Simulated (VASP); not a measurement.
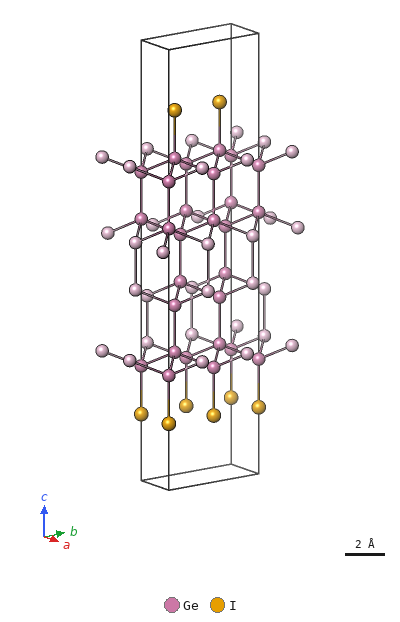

Fig. 1: The structure as given in the input (ball-and-stick view of the 1 × 2 repeat of the cell, with the vacuum cut short, seen slightly off an axis; neighbours outside the cell are drawn fainter). Near neighbours in the crystal (not all of them lie inside the picture): Ge has 3 Ge at 2.38 Å and 1 I at 2.54 Å; Ge has 4 Ge at 2.38 to 2.49 Å; I has 1 Ge at 2.54 Å.

Ge4I: workfunction calculation (part 1 of 2)

The run: workfunction calculation of Ge4I (slab, 10 atoms in the cell). Method and program: Kohn-Sham DFT of a periodic cell, PBE, VASP PAW PBE potentials, recommended, no spin polarisation (VASP 6.6.1).

## INCAR
```
PREC = Accurate
ENCUT = 230
EDIFF = 1E-6
ISMEAR = 0
SIGMA = 0.03
LREAL = F
LASPH = T
NELM = 60
ALGO = Normal
ISIF = 2
LWAVE = F
LCHARG = T
LDIPOL = T
IDIPOL = 3
DIPOL = 0.5 0.5 0.500
GGA = PE
LVHAR = T
LVACPOTAV = T
KPAR = 4
```

## KPOINTS
```
Automatic mesh
0
Gamma
  8 8 1
```

## POSCAR
```
Ge4I                                    
1.0
    3.8158734400      0.0000000000      0.0000000000
   -1.9079367700      3.3046433200      0.0000000000
    0.0000000000      0.0000000000     29.2258681400
  Ge              I             
     8     2
Direct
     0.0000000000000000    0.0000000000000000    0.3097839470819901
     0.6666669999999968    0.3333330000000032    0.3409938711827535
     0.6666669999999968    0.3333330000000032    0.4255889008666033
     0.3333330000000032    0.6666669999999968    0.4574229620861755
     0.3333330000000032    0.6666669999999968    0.5425770379138245
     0.0000000000000000    0.0000000000000000    0.5744110991333966
     0.0000000000000000    0.0000000000000000    0.6590061288172466
     0.6666669999999968    0.3333330000000032    0.6902160529180100
     0.6666669999999968    0.3333330000000032    0.7770082682288604
     0.0000000000000000    0.0000000000000000    0.2229917317711397
```

Launch command:
```bash
cat potpaw_PBE.64/Ge_d/POTCAR potpaw_PBE.64/I/POTCAR > POTCAR
mpirun -np 4 vasp_std > vasp.out
```

## OSZICAR
```
N       E                     dE             d eps       ncg     rms          rms(c)
DAV:   1     0.112758886772E+04    0.11276E+04   -0.44271E+04  1812   0.189E+03
DAV:   2     0.134317181611E+03   -0.99327E+03   -0.96189E+03  1588   0.522E+02
DAV:   3    -0.250796214305E+02   -0.15940E+03   -0.15494E+03  1771   0.156E+02
DAV:   4    -0.358235772694E+02   -0.10744E+02   -0.10644E+02  1733   0.434E+01
DAV:   5    -0.362355932260E+02   -0.41202E+00   -0.41152E+00  1928   0.923E+00    0.101E+01
DAV:   6    -0.356071596058E+02    0.62843E+00   -0.49148E-01  1861   0.105E+01    0.574E+00
DAV:   7    -0.354098501436E+02    0.19731E+00   -0.12246E+00  1688   0.847E+00    0.108E+00
DAV:   8    -0.354132814978E+02   -0.34314E-02   -0.20636E-01  1709   0.693E+00    0.527E-01
DAV:   9    -0.354103373417E+02    0.29442E-02   -0.86560E-02  1800   0.257E+00    0.319E-01
DAV:  10    -0.354112159613E+02   -0.87862E-03   -0.16383E-02  1744   0.154E+00    0.204E-01
DAV:  11    -0.354112611747E+02   -0.45213E-04   -0.31795E-03  1752   0.108E+00    0.634E-02
DAV:  12    -0.354111650825E+02    0.96092E-04   -0.14659E-03  1800   0.524E-01    0.323E-02
DAV:  13    -0.354112045895E+02   -0.39507E-04   -0.62866E-04  1765   0.202E-01    0.242E-02
DAV:  14    -0.354112374965E+02   -0.32907E-04   -0.18841E-04  1637   0.219E-01    0.141E-02
DAV:  15    -0.354113085830E+02   -0.71086E-04   -0.12417E-04  1660   0.124E-01    0.109E-02
DAV:  16    -0.354113559647E+02   -0.47382E-04   -0.47036E-05  1685   0.726E-02    0.675E-03
DAV:  17    -0.354114602763E+02   -0.10431E-03   -0.23153E-05  1658   0.864E-02    0.531E-03
DAV:  18    -0.354115276127E+02   -0.67336E-04   -0.15430E-05  1978   0.323E-02    0.307E-03
DAV:  19    -0.354115701485E+02   -0.42536E-04   -0.14164E-06  1106   0.357E-02    0.189E-03
DAV:  20    -0.354116099031E+02   -0.39755E-04   -0.22009E-06  1202   0.140E-02    0.180E-03
DAV:  21    -0.354116172727E+02   -0.73695E-05   -0.98557E-07  1130   0.250E-02    0.539E-04
DAV:  22    -0.354116187938E+02   -0.15212E-05   -0.45363E-07  1021   0.459E-03    0.735E-04
DAV:  23    -0.354116191073E+02   -0.31347E-06   -0.97056E-08   943   0.540E-03
   1 F= -.35411619E+02 E0= -.35411183E+02  d E =-.872291E-03
```

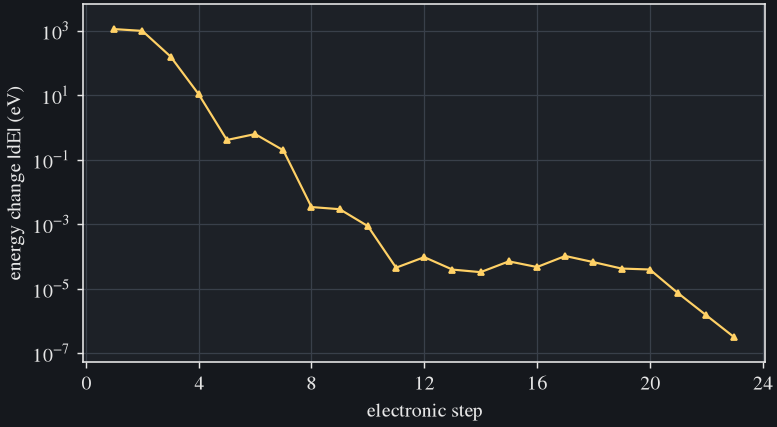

Fig. 2: Convergence of the self-consistent field: energy change |dE| against the electronic step. It takes 23 electronic steps.

## Parts of OUTCAR
```
PREC = Accurate
   ENCUT = 230
   EDIFF = 1E-6
   ISMEAR = 0
   LREAL = F
   LASPH = T
   NELM = 60
   ISIF = 2
   GGA = PE

 ion  position               nearest neighbor table
   1  0.000  0.000  0.310-   2 2.38   2 2.38   2 2.38  10 2.54
   2  0.667  0.333  0.341-   1 2.38   1 2.38   1 2.38   3 2.47
   3  0.667  0.333  0.426-   4 2.39   4 2.39   4 2.39   2 2.47
   4  0.333  0.667  0.457-   3 2.39   3 2.39   3 2.39   5 2.49
   5  0.333  0.667  0.543-   6 2.39   6 2.39   6 2.39   4 2.49
   6  0.000  0.000  0.574-   5 2.39   5 2.39   5 2.39   7 2.47
   7  0.000  0.000  0.659-   8 2.38   8 2.38   8 2.38   6 2.47
   8  0.667  0.333  0.690-   7 2.38   7 2.38   7 2.38   9 2.54
   9  0.667  0.333  0.777-   8 2.54
  10  0.000  0.000  0.223-   1 2.54

  LATTYP: Found a hexagonal cell.
 ALAT       =     3.8158734400
 C/A-ratio  =     7.6590244932

  Lattice vectors:

 A1 = (   3.8158734400,   0.0000000000,   0.0000000000)
 A2 = (  -1.9079367700,   3.3046433200,   0.0000000000)
 A3 = (   0.0000000000,   0.0000000000,  29.2258681400)

Analysis of symmetry for initial positions (statically):
=====================================================================
 Subroutine PRICEL returns:
 Original cell was already a primitive cell.

 Routine SETGRP: Setting up the symmetry group for a
 hexagonal supercell.

 Subroutine GETGRP returns: Found 12 space group operations
 (whereof  6 operations were pure point group operations)
 out of a pool of 24 trial point group operations.

The static configuration has the point symmetry C_3v.
 The point group associated with its full space group is D_3d.

Analysis of symmetry for dynamics (positions and initial velocities):
=====================================================================
 Subroutine PRICEL returns:
 Original cell was already a primitive cell.

 Routine SETGRP: Setting up the symmetry group for a
 hexagonal supercell.

 Subroutine GETGRP returns: Found 12 space group operations
 (whereof  6 operations were pure point group operations)
 out of a pool of 24 trial point group operations.

The dynamic configuration has the point symmetry C_3v.
 The point group associated with its full space group is D_3d.

 Subroutine INISYM returns: Found 12 space group operations
 (whereof  6 operations are pure point group operations),
 and found     1 'primitive' translations

----------------------------------------------------------------------------------------

                                     Primitive cell

  volume of cell :     368.5411

  direct lattice vectors                    reciprocal lattice vectors
     3.815873440  0.000000000  0.000000000     0.262063199  0.151302263  0.000000000
    -1.907936770  3.304643320  0.000000000     0.000000000  0.302604518  0.000000000
     0.000000000  0.000000000 29.225868140     0.000000000  0.000000000  0.034216263

  length of vectors
     3.815873440  3.815873451 29.225868140     0.302604519  0.302604518  0.034216263

  position of ions in fractional coordinates (direct lattice)
     0.000000000  0.000000000  0.309783947
     0.666667000  0.333333000  0.340993871
     0.666667000  0.333333000  0.425588901
     0.333333000  0.666667000  0.457422962
     0.333333000  0.666667000  0.542577038
     0.000000000  0.000000000  0.574411099
     0.000000000  0.000000000  0.659006129
     0.666667000  0.333333000  0.690216053
     0.666667000  0.333333000  0.777008268
     0.000000000  0.000000000  0.222991732

  ion indices of the primitive-cell ions
   primitive index   ion index
                 1           1
                 2           2
                 3           3
                 4           4
                 5           5
                 6           6
                 7           7
                 8           8
                 9           9
                10          10

----------------------------------------------------------------------------------------

 KPOINTS: Automatic mesh

Automatic generation of k-mesh.
 Grid dimensions read from file:
 generate k-points for:    8    8    1

 Generating k-lattice:

  Cartesian coordinates                     Fractional coordinates (reciprocal lattice)
     0.032757900  0.018912783  0.000000000     0.125000000  0.000000000  0.000000000
     0.000000000  0.037825565  0.000000000     0.000000000  0.125000000  0.000000000
     0.000000000  0.000000000  0.034216263     0.000000000  0.000000000  1.000000000

  Length of vectors
     0.037825565  0.037825565  0.034216263

  Shift w.r.t. Gamma in fractional coordinates (k-lattice)
     0.000000000  0.000000000  0.000000000

 Subroutine IBZKPT returns following result:
 ===========================================

 Found     10 irreducible k-points:

 Following reciprocal coordinates:
            Coordinates               Weight
  0.000000  0.000000  0.000000      1.000000
  0.125000  0.000000  0.000000      6.000000
  0.250000  0.000000  0.000000      6.000000
  0.375000  0.000000  0.000000      6.000000
  0.500000  0.000000  0.000000      3.000000
  0.125000  0.125000  0.000000      6.000000
  0.250000  0.125000  0.000000     12.000000
  0.375000  0.125000  0.000000     12.000000
  0.250000  0.250000  0.000000      6.000000
  0.375000  0.250000  0.000000      6.000000
   k-points           NKPTS =     10   k-points in BZ     NKDIM =     10   number of bands    NBANDS=     75
   number of dos      NEDOS =    301   number of ions     NIONS =     10
   total plane-waves  NPLWV =  60000
   dimension x,y,z NGX =    20 NGY =   20 NGZ =  150
   dimension x,y,z NGXF=    40 NGYF=   40 NGZF=  300
   ions per type =               8   2
   NGX,Y,Z   is equivalent  to a cutoff of   8.71,  8.71,  8.53 a.u.
   NGXF,Y,Z  is equivalent  to a cutoff of  17.43, 17.43, 17.06 a.u.
 SYSTEM =  unknown system
   PREC   = accura    normal or accurate (medium, high low for compatibility)
   ISTART =      0    job   : 0-new  1-cont  2-samecut
   ICHARG =      2    charge: 1-file 2-atom 10-const
   ISPIN  =      1    spin polarized calculation?
   LNONCOLLINEAR =      F non collinear calculations
   LSORBIT =      F    spin-orbit coupling
   LASPH  =      T    aspherical Exc in radial PAW
   ENCUT  =  230.0 eV  16.90 Ry    4.11 a.u.   4.72  4.72 36.14*2*pi/ulx,y,z
   NELM   =     60;   NELMIN=  2; NELMDL= -5     # of ELM steps
   EDIFF  = 0.1E-05   stopping-criterion for ELM
   LREAL  =      F    real-space projection
   EDIFFG = 0.1E-04   stopping-criterion for IOM
   NSW    =      0    number of steps for IOM
   IBRION =     -1    ionic relax: 0-MD 1-quasi-New 2-CG
   NFREE  =      0    steps in history (QN), initial steepest desc. (CG)
   ISIF   =      2    stress and relaxation
   ISYM   =      2    0-nonsym 1-usesym 2-fastsym
   POTIM  = 0.5000    time-step for ionic-motion
   TEBEG  =    0.0;   TEEND  =   0.0 temperature during run
   PSTRESS=    0.0 pullay stress
   NELECT =     126.0000    total number of electrons
   NUPDOWN=      -1.0000    fix difference up-down
   EMIN   =  10.00;   EMAX   =-10.00  energy-range for DOS
   EFERMI =   0.00;   METHOD = LEGACY
   ISMEAR =     0;   SIGMA  =   0.03  broadening in eV -4-tet -1-fermi 0-gaus
   EFERMI_NEDOS =   21; number of points for ismear=-14 and -15
   IALGO  =     38    algorithm
   IMIX   =      4    mixing-type and parameters
     AMIX     =   0.40;   BMIX     =  1.00
     AMIX_MAG =   1.60;   BMIX_MAG =  1.00
  volume/ion in A,a.u.               =      36.85       248.70
  Fermi-wavevector in a.u.,A,eV,Ry     =   1.144730  2.163226 17.829163  1.310407
  Thomas-Fermi vector in A             =   2.281421
   LORBIT       =      0    0 simple, 1 ext, 2 COOP (PROOUT), +10 PAW based schemes
   GGA     = PE    functional components
   LHFCALC =     F    Hartree Fock is set to
   AEXX    =    0.0000 exact exchange contribution
   IVDW    =     0    specifies the selected vdW correction
   LEPSILON=     F    determine dielectric tensor
   LRPA    =     F    only Hartree local field effects (RPA)
 non-spin polarized calculation
 Gauss-broadening in eV      SIGMA  =   0.03
  energy-cutoff  :      230.00
  volume of cell :      368.54
 maximum number of plane-waves:      2965
 NGX is ok and might be reduce to    20
   NGX =  9   NGY =  9   NGZ = 73

 dipolmoment           0.000000      0.000000     -0.000000 electrons x Angstroem

 number of electron     125.9999975 magnetization

 dipolmoment           0.000000      0.000000      0.000051 electrons x Angstroem

 Free energy of the ion-electron system (eV)
  ---------------------------------------------------
  ext. energy  EPLUGINS =         0.00000000
  ---------------------------------------------------
  free energy    TOTEN  =       -35.41161911 eV

  energy without entropy =      -35.41074682  energy(sigma->0) =      -35.41118296

 E-fermi :   2.2224     XC(G=0):  -6.8573     alpha+bet : -7.0422

 val. band max:        2.2006652099   @ k =   0.5000   0.0000   0.0000
 cond. band min:       2.2380648602   @ k =   0.0000   0.0000   0.0000
 fundamental gap:      0.0373996504
 Fermi energy:         2.2223709620

 k-point     1 :       0.0000    0.0000    0.0000
  band No.  band energies     occupation
      1     -23.5004      2.00000
      2     -23.5004      2.00000
      3     -23.4948      2.00000
      4     -23.4948      2.00000
      5     -23.4712      2.00000
      6     -23.4675      2.00000
      7     -23.4372      2.00000
      8     -23.4372      2.00000
      9     -23.4252      2.00000
     10     -23.4252      2.00000
     11     -23.4027      2.00000
     12     -23.4027      2.00000
     13     -23.3924      2.00000
     14     -23.3924      2.00000
     15     -23.3518      2.00000
     16     -23.3349      2.00000
     17     -23.3245      2.00000
     18     -23.3245      2.00000
     19     -23.3079      2.00000
     20     -23.3078      2.00000
     21     -23.2831      2.00000
     22     -23.1692      2.00000
     23     -23.1498      2.00000
     24     -23.1498      2.00000
     25     -23.1491      2.00000
     26     -23.1467      2.00000
     27     -23.1467      2.00000
     28     -23.1419      2.00000
     29     -23.1340      2.00000
     30     -23.1340      2.00000
     31     -23.1301      2.00000
     32     -23.1300      2.00000
     33     -23.1087      2.00000
     34     -23.1087      2.00000
     35     -23.0920      2.00000
     36     -23.0920      2.00000
     37     -23.0882      2.00000
     38     -23.0882      2.00000
     39     -23.0820      2.00000
     40     -23.0820      2.00000
     41     -11.6434      2.00000
     42     -11.6308      2.00000
     43     -11.0071      2.00000
     44     -10.5079      2.00000
     45      -9.9056      2.00000
     46      -9.5266      2.00000
     47      -5.5758      2.00000
     48      -4.5147      2.00000
     49      -3.2115      2.00000
     50      -1.7999      2.00000
     51      -0.1682      2.00000
     52       0.9610      2.00000
     53       0.9610      2.00000
     54       1.0390      2.00000
     55       1.0391      2.00000
     56       1.3413      2.00000
     57       1.3413      2.00000
     58       1.7561      2.00000
     59       1.7561      2.00000
     60       2.0173      2.00000
     61       2.2381      0.45941
     62       2.2381      0.45920
     63       2.3750      0.00000
     64       2.3750      0.00000
     65       3.3199      0.00000
     66       3.5058      0.00000
     67       3.5618      0.00000
     68       4.0809      0.00000
     69       4.2542      0.00000
     70       5.1173      0.00000
     71       5.1173      0.00000
     72       5.5784      0.00000
     73       5.6270      0.00000
     74       5.6270      0.00000
     75       5.9909      0.00000
```

Timing: the VASP run behind this took 44 s (wall time) on 4 MPI ranks of Intel Xeon Platinum 8559C (Emerald Rapids). The host was shared with other jobs, which can slow a run.
